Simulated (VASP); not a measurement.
**GW-BSE spectrum of AlN**

What does the electron-hole attraction do to the spectrum of AlN? The cell is of the zinc-blende type, one of the forms listed for this formula. The start is a computed cell from the Materials Project.

Main program and level: VASP 6.6.1; PBE; plane waves and PAW (Al_GW, N_GW), in the first sound run; inputs show where later runs differ.

### Step 1. Starting point

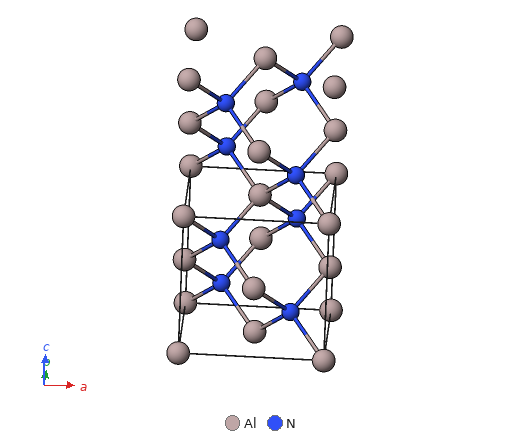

The cell as given, slightly off an axis (aluminium light grey, nitrogen blue). 1×1×2 cells are drawn. This picture shows the conventional cell, with its axes. Bonds to atoms that aren't drawn are left out. Some periodic images of atoms are drawn too.

### Step 2. Ground state

The orbitals come from a self-consistent PBE run with a tight EDIFF and a narrow smearing. KPOINTS_OPT adds the bands along a path, which shows whether the mesh holds the band edges.

INCAR reads:

```
SYSTEM = AlN
PREC = Accurate
ENCUT = 450
EDIFF = 1E-08
NELM = 100
ISMEAR = 0
SIGMA = 0.01
LREAL = .FALSE.
ALGO = Normal
GGA = PE
NBANDS = 10
LORBIT = 11
LWAVE = .TRUE.
LCHARG = .FALSE.
KPAR = 8
```

POSCAR reads:

```
AlN
1.0
    0.0000000000      2.1839935596      2.1839935596
    2.1839935596      0.0000000000      2.1839935596
    2.1839935596      2.1839935596      0.0000000000
Al N
1 1
Direct
    0.0000000000      0.0000000000      0.0000000000
    0.2500000000      0.2500000000      0.2500000000
```

KPOINTS reads:

```
Automatic mesh
0
Gamma
4 4 4
0 0 0
```

KPOINTS_OPT reads:

```
Line mode
12
Line-mode
Reciprocal
  0.00000000   0.00000000   0.00000000 GAMMA
  0.50000000   0.00000000   0.50000000 X

  0.50000000   0.00000000   0.50000000 X
  0.50000000   0.25000000   0.75000000 W

  0.50000000   0.25000000   0.75000000 W
  0.37500000   0.37500000   0.75000000 K

  0.37500000   0.37500000   0.75000000 K
  0.00000000   0.00000000   0.00000000 GAMMA

  0.00000000   0.00000000   0.00000000 GAMMA
  0.50000000   0.50000000   0.50000000 L

  0.50000000   0.50000000   0.50000000 L
  0.62500000   0.25000000   0.62500000 U

  0.62500000   0.25000000   0.62500000 U
  0.50000000   0.25000000   0.75000000 W

  0.50000000   0.25000000   0.75000000 W
  0.50000000   0.50000000   0.50000000 L

  0.50000000   0.50000000   0.50000000 L
  0.37500000   0.37500000   0.75000000 K

  0.62500000   0.25000000   0.62500000 U
  0.50000000   0.00000000   0.50000000 X
```

PAW data sets: Al_GW and N_GW (PBE family, release 64).

Command:

```sh
$ mpirun -np 8 vasp_std
```

The log of the run:

```text
[banner, memory and clock lines left out]
running    8 mpi-ranks, on    1 nodes
 distrk:  each k-point on    1 cores,    8 groups
 distr:  one band on    1 cores,    1 groups

 POSCAR found type information on POSCAR AlN
 POSCAR found :  2 types and       2 ions
|                                                                             |
|           W    W    AA    RRRRR   N    N  II  N    N   GGGG   !!!           |
|           W    W   A  A   R    R  NN   N  II  NN   N  G    G  !!!           |
|           W    W  A    A  R    R  N N  N  II  N N  N  G       !!!           |
|           W WW W  AAAAAA  RRRRR   N  N N  II  N  N N  G  GGG   !            |
|           WW  WW  A    A  R   R   N   NN  II  N   NN  G    G                |
|           W    W  A    A  R    R  N    N  II  N    N   GGGG   !!!           |
|                                                                             |
|     For optimal performance we recommend to set                             |
|       NCORE = 2 up to number-of-cores-per-socket                            |
|     NCORE specifies how many cores store one orbital (NPAR=cpu/NCORE).      |
|     This setting can greatly improve the performance of VASP for DFT.       |
|     The default, NCORE=1 might be grossly inefficient on modern             |
|     multi-core architectures or massively parallel machines. Do your        |
|     Unfortunately you need to use the default for GW and RPA                |
|     calculations (for HF NCORE is supported but not extensively tested      |
|     yet).                                                                   |
|                                                                             |

 LDA part: xc-table for (Slater+PW92), standard interpolation
 POSCAR, INCAR and KPOINTS ok, starting setup
 FFT: planning ... GRIDC
 FFT: planning ... GRID_SOFT
 FFT: planning ... GRID
 WAVECAR not read
 entering main loop
       N       E                     dE             d eps       ncg     rms          rms(c)
DAV:   1     0.142619022309E+02    0.14262E+02   -0.41317E+03   168   0.649E+02
DAV:   2    -0.165033556844E+02   -0.30765E+02   -0.28575E+02   212   0.166E+02
DAV:   3    -0.172103800178E+02   -0.70702E+00   -0.70579E+00   198   0.216E+01
DAV:   4    -0.172133616337E+02   -0.29816E-02   -0.29811E-02   214   0.169E+00
DAV:   5    -0.172133990808E+02   -0.37447E-04   -0.37446E-04   178   0.179E-01    0.857E+00
DAV:   6    -0.148511859648E+02    0.23622E+01   -0.12057E+01   218   0.250E+01    0.220E+00
DAV:   7    -0.148315801573E+02    0.19606E-01   -0.95822E-02   178   0.264E+00    0.142E+00
DAV:   8    -0.148253152873E+02    0.62649E-02   -0.26944E-02   170   0.281E+00    0.189E-01
DAV:   9    -0.148250586862E+02    0.25660E-03   -0.19492E-03   252   0.392E-01    0.619E-02
DAV:  10    -0.148251880483E+02   -0.12936E-03   -0.14279E-04   172   0.919E-02    0.150E-02
DAV:  11    -0.148251865317E+02    0.15166E-05   -0.72154E-06   222   0.290E-02    0.267E-03
DAV:  12    -0.148251867511E+02   -0.21942E-06   -0.29616E-07   180   0.461E-03    0.459E-04
DAV:  13    -0.148251867507E+02    0.40166E-09   -0.39170E-08   200   0.166E-03
   1 F= -.14825187E+02 E0= -.14825187E+02  d E =-.639714E-13
 Start KPOINTS_OPT (optional k-point list driver)
k-point batch [1-8\120]
       N       E                     dE             ncg
DAV:   1     0.349113583868E+03   -0.31723E+03      160
DAV:   2     0.522301410413E+02   -0.29688E+03      230
DAV:   3     0.439854066877E+02   -0.82447E+01      196
DAV:   4     0.439332659768E+02   -0.52141E-01      202
DAV:   5     0.439324882660E+02   -0.77771E-03      198
DAV:   6     0.439324744429E+02   -0.13823E-04      230
DAV:   7     0.439324742152E+02   -0.22770E-06      206
DAV:   8     0.439324742111E+02   -0.41495E-08      186
[...]
k-point batch [113-120\120]
       N       E                     dE             ncg
DAV:   1     0.200342501658E+03   -0.26203E+04      160
DAV:   2    -0.100316110970E+02   -0.21037E+03      212
DAV:   3    -0.175872207225E+02   -0.75556E+01      192
DAV:   4    -0.176400230103E+02   -0.52802E-01      236
DAV:   5    -0.176406676681E+02   -0.64466E-03      214
DAV:   6    -0.176406686682E+02   -0.10000E-05      230
DAV:   7    -0.176406686739E+02   -0.57180E-08      216
 writing wavefunctions
```

Wall time 8.2 s (8 MPI ranks of AMD EPYC 7R43, shared host); peak memory 0.86 GiB; 56 s of CPU time.

Lines that name or quote the potential files are left out of all logs, and their timing lines are given in words.

From OUTCAR (step 2):

```text
ion  position               nearest neighbor table
   1  0.000  0.000  0.000-   2 1.89   2 1.89   2 1.89   2 1.89
   2  0.250  0.250  0.250-   1 1.89   1 1.89   1 1.89   1 1.89

  LATTYP: Found a face centered cubic cell.
 ALAT       =     4.3679871192

 Subroutine GETGRP returns: Found 24 space group operations
 (whereof 24 operations were pure point group operations)

The static configuration has the point symmetry T_d .

 Found      8 irreducible k-points:

   k-points           NKPTS =      8   k-points in BZ     NKDIM =      8   number of bands    NBANDS=     10

   dimension x,y,z NGX =    24 NGY =   24 NGZ =   24
   dimension x,y,z NGXF=    48 NGYF=   48 NGZF=   48

   ENCUT  =  450.0 eV  33.07 Ry    5.75 a.u.   5.34  5.34  5.34*2*pi/ulx,y,z

   NELECT =       8.0000    total number of electrons

 k-points in reciprocal lattice and weights: Automatic mesh
   0.00000000  0.00000000  0.00000000       0.016
   0.25000000  0.00000000  0.00000000       0.125
   0.50000000  0.00000000  0.00000000       0.062
   0.25000000  0.25000000  0.00000000       0.094
   0.50000000  0.25000000  0.00000000       0.375
  -0.25000000  0.25000000  0.00000000       0.188
   0.50000000  0.50000000  0.00000000       0.047
  -0.25000000  0.50000000  0.25000000       0.094

 average (electrostatic) potential at core
       1 -49.9887       2 -59.9679

 E-fermi :   5.0279

 k-point     1 :       0.0000    0.0000    0.0000
  band No.  band energies     occupation
      1     -10.0154      2.00000
      2       4.9809      2.00000
      3       4.9809      2.00000
      4       4.9809      2.00000
      5       9.1564      0.00000
      6      17.5052      0.00000
      7      17.5052      0.00000
      8      17.5052      0.00000
      9      22.6353      0.00000
    ...

 k-point     2 :       0.2500    0.0000    0.0000
  band No.  band energies     occupation
      1      -9.1639      2.00000
      2       1.7087      2.00000
      3       4.7232      2.00000
      4       4.7232      2.00000
      5      11.4195      0.00000
      6      15.9276      0.00000
      7      17.2748      0.00000
      8      17.2748      0.00000
      9      21.2217      0.00000
    ...

 k-point     3 :       0.5000    0.0000    0.0000
  band No.  band energies     occupation
      1      -7.9629      2.00000
      2      -0.8945      2.00000
      3       4.4962      2.00000
      4       4.4962      2.00000
      5      12.3355      0.00000
      6      14.8321      0.00000
      7      16.0961      0.00000
      8      16.0961      0.00000
      9      22.9394      0.00000
    ...

  Total        0.3180168      0.3180168      0.3180168      0.0000000      0.0000000     -0.0000000
  in kB       24.4555025     24.4555025     24.4555025      0.0000000      0.0000000     -0.0000000
  external PRESSURE =      24.4555025 kB  Pullay stress =       0.0000000 kB

  energy-cutoff  :      450.00
  volume of cell :       20.83
      direct lattice vectors                 reciprocal lattice vectors
     0.000000000  2.183993560  2.183993560    -0.228938404  0.228938404  0.228938404
     2.183993560  0.000000000  2.183993560     0.228938404 -0.228938404  0.228938404
     2.183993560  2.183993560  0.000000000     0.228938404  0.228938404 -0.228938404

 POSITION                                       TOTAL-FORCE (eV/Angst)
 -----------------------------------------------------------------------------------
      0.00000      0.00000      0.00000        -0.000000      0.000000     -0.000000
      1.09200      1.09200      1.09200         0.000000     -0.000000      0.000000
 -----------------------------------------------------------------------------------
    total drift:                               -0.000000     -0.000000     -0.000000

  FREE ENERGIE OF THE ION-ELECTRON SYSTEM (eV)
  ---------------------------------------------------
  free  energy   TOTEN  =       -14.8251867507 eV

  energy  without entropy=      -14.8251867507  energy(sigma->0) =      -14.82518675

 total charge
# of ion       s       p       d       tot
------------------------------------------
    1        0.435   0.560   0.217   1.212
    2        1.190   2.577   0.000   3.766
--------------------------------------------------
tot          1.625   3.136   0.217   4.978

[... 3 further parts left out ...]
```

This step gave:

```yaml
free_energy_toten: -14.83 eV
fermi_energy: 5.028 eV
pressure: 2.446 GPa
least_gap_on_mesh_and_path: 3.290 eV
least_direct_gap_on_mesh_and_path: 4.175 eV
```

The highest empty bands on the path are converged less tightly, to about 0.1 eV. The electronic bands at the labelled points (eV, zero at the valence-band top; v1 is the highest filled band, c1 the lowest empty one):

```tsv
point	v3	v2	v1	c1	c2
Γ	0.00	0.00	0.00	4.18	12.52
X	-4.92	-1.78	-1.78	3.29	8.59
W	-3.79	-3.45	-2.71	6.03	11.41
K	-4.27	-3.65	-1.38	5.14	10.09
Γ	0.00	0.00	0.00	4.18	12.52
L	-5.88	-0.48	-0.48	7.35	9.85
U	-4.27	-3.65	-1.38	5.14	10.09
W	-3.79	-3.45	-2.71	6.03	11.41
L	-5.88	-0.48	-0.48	7.35	9.85
K	-4.27	-3.65	-1.38	5.14	10.09
jump to U	-4.27	-3.65	-1.38	5.14	10.09
X	-4.92	-1.78	-1.78	3.29	8.59
```

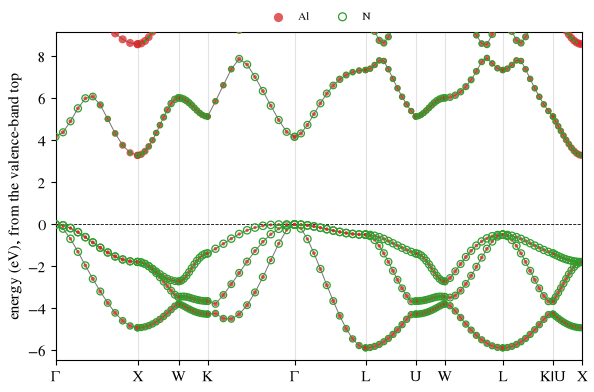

Electronic bands along the path; dots are coloured as in the legend, and their area grows with the weight.

The cell has a gap of 3.29 eV on mesh and path and a pressure of +2.4 GPa, which holds the misfit of the given cell and coordinates with this functional, and any error of cutoff, mesh and data sets.

### Step 3. Empty bands

ALGO = Exact makes the empty bands from the converged ground state in one step. LOPTICS writes the k-derivatives of the orbitals (WAVEDER), which give the long-wavelength limit of the screening.

INCAR reads:

```
SYSTEM = AlN
PREC = Accurate
ENCUT = 450
ISMEAR = 0
SIGMA = 0.01
LREAL = .FALSE.
GGA = PE
NBANDS = 48
ALGO = Exact
NELM = 1
LWAVE = .TRUE.
LCHARG = .FALSE.
LOPTICS = .TRUE.
NEDOS = 1000
CSHIFT = 0.1
```

POSCAR is that of step 2.

KPOINTS is that of step 2.

Command:

```sh
$ mpirun -np 8 vasp_std
```

The log of the run:

```text
[banner, memory and clock lines left out]
running    8 mpi-ranks, on    1 nodes
 distrk:  each k-point on    8 cores,    1 groups
 distr:  one band on    1 cores,    8 groups

 POSCAR found type information on POSCAR AlN
 POSCAR found :  2 types and       2 ions
 [... a notice as in an earlier step ...]

 LDA part: xc-table for (Slater+PW92), standard interpolation
 found WAVECAR, reading the header
  number of bands has changed, file:    10 present:    48
  trying to continue reading WAVECAR, but it might fail
 POSCAR, INCAR and KPOINTS ok, starting setup
 FFT: planning ... GRIDC
 FFT: planning ... GRID_SOFT
 FFT: planning ... GRID
 reading WAVECAR
 random initialization beyond band           10
 the WAVECAR file was read successfully
 initial charge from wavefunction
 entering main loop
       N       E                     dE             d eps       ncg     rms          rms(c)
DIA:   1    -0.148251867535E+02   -0.14825E+02    0.00000E+00     0   0.000E+00
   1 F= -.14825187E+02 E0= -.14825187E+02  d E =-.145398E-59
 writing wavefunctions
 optical routines
 imaginary and real dielectric function
 recalculating local potential from charge density
 direction            1
 direction            2
 direction            3
```

It took 3.6 s on 8 MPI ranks; peak memory 0.63 GiB.

Parts of OUTCAR (step 3):

```text
The static configuration has the point symmetry T_d .

 Found      8 irreducible k-points:

   k-points           NKPTS =      8   k-points in BZ     NKDIM =      8   number of bands    NBANDS=     48

   NELECT =       8.0000    total number of electrons

 E-fermi :   5.0947

 k-point     2 :       0.2500    0.0000    0.0000
  band No.  band energies     occupation
      1      -9.1639      2.00000
      2       1.7087      2.00000
      3       4.7233      2.00000
      4       4.7233      2.00000
      5      11.4195      0.00000
      6      15.9276      0.00000
      7      17.2748      0.00000
      8      17.2748      0.00000
      9      21.2217      0.00000
    ...

 k-point     3 :       0.5000    0.0000    0.0000
  band No.  band energies     occupation
      1      -7.9629      2.00000
      2      -0.8945      2.00000
      3       4.4963      2.00000
      4       4.4963      2.00000
      5      12.3355      0.00000
      6      14.8321      0.00000
      7      16.0961      0.00000
      8      16.0961      0.00000
      9      22.9395      0.00000
    ...

  Total        0.3178358      0.3178358      0.3178358      0.0000000      0.0000000     -0.0000000
  in kB       24.4415858     24.4415858     24.4415858      0.0000000      0.0000000     -0.0000000
  external PRESSURE =      24.4415858 kB  Pullay stress =       0.0000000 kB

 POSITION                                       TOTAL-FORCE (eV/Angst)
 -----------------------------------------------------------------------------------
      0.00000      0.00000      0.00000         0.000000     -0.000000     -0.000000
      1.09200      1.09200      1.09200        -0.000000      0.000000      0.000000
 -----------------------------------------------------------------------------------
    total drift:                               -0.000000     -0.000000     -0.000000

  FREE ENERGIE OF THE ION-ELECTRON SYSTEM (eV)
  ---------------------------------------------------
  free  energy   TOTEN  =       -14.8251867535 eV

  energy  without entropy=      -14.8251867535  energy(sigma->0) =      -14.82518675

 plasma frequency squared (from intraband transitions) (eV^2)
  --------------------------------------------------------------------------------------
       0.000       0.000      -0.000
       0.000       0.000      -0.000
      -0.000      -0.000       0.000

[... 9 parts as in an earlier step ...]

[... 3 further parts left out ...]
```

WAVECAR now holds 48 bands for 8 electrons. Its independent-particle dielectric tensor has xx, yy, zz = 5.4, 5.4, 5.4 on this mesh, which isn't tested for convergence in mesh or bands and lacks local fields.

(Continued in part 2 of 3.)

[Lines on the potential files, build, host, timing and source positions are cut from VASP's logs without a mark.]

[Logs are printed without paths, hosts, clocks, repeated set-up lines and the standing remarks that a program may print on its own settings, such as how far it seeks lower states.]

[Hosts, paths, dates, database ids (printed as entryN), source tags and the programs' standing remarks are cut or masked in the printed files.]

[Pressures printed for these runs are not shown converged in the cutoff: they can be off by several GPa and have the wrong sign.]

[In band tables of VASP the shares of atoms and orbitals are scaled to a sum of 1 inside the atoms' spheres.]
